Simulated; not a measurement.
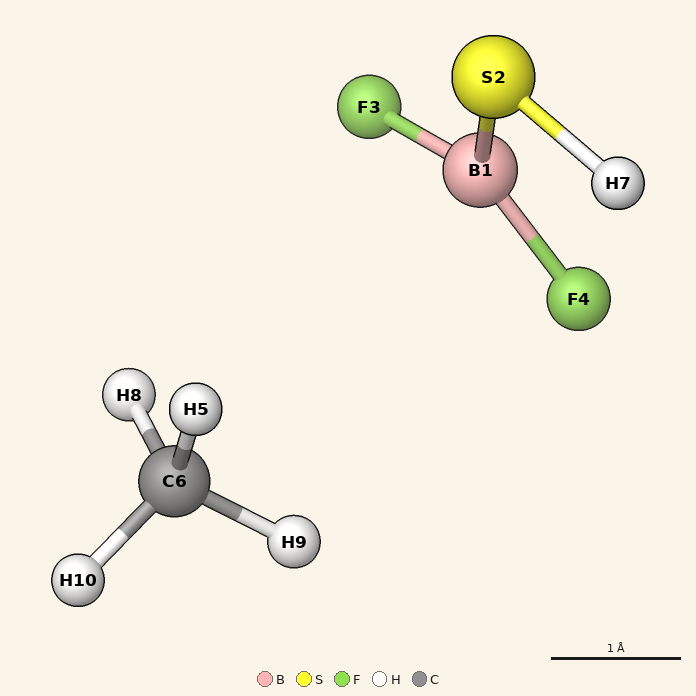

The computed structure is the end point of a PBE0-D4/def2-TZVP optimisation. No frequency run is at hand to confirm it as a minimum.

Estimate the angles S2–B1–F3, S2–B1–F4, F3–B1–F4, B1–S2–H7.

```
   angle  degrees
S2–B1–F3    119.1
S2–B1–F4    122.6
F3–B1–F4    118.3
B1–S2–H7     94.5
```

Timing: the PBE0-D4/def2-TZVP run behind this (10 atoms in its input) took 4.4 min on 4 threads of Intel Xeon at 2.5 GHz. The host was shared, so the time is rough. The program was a development build.
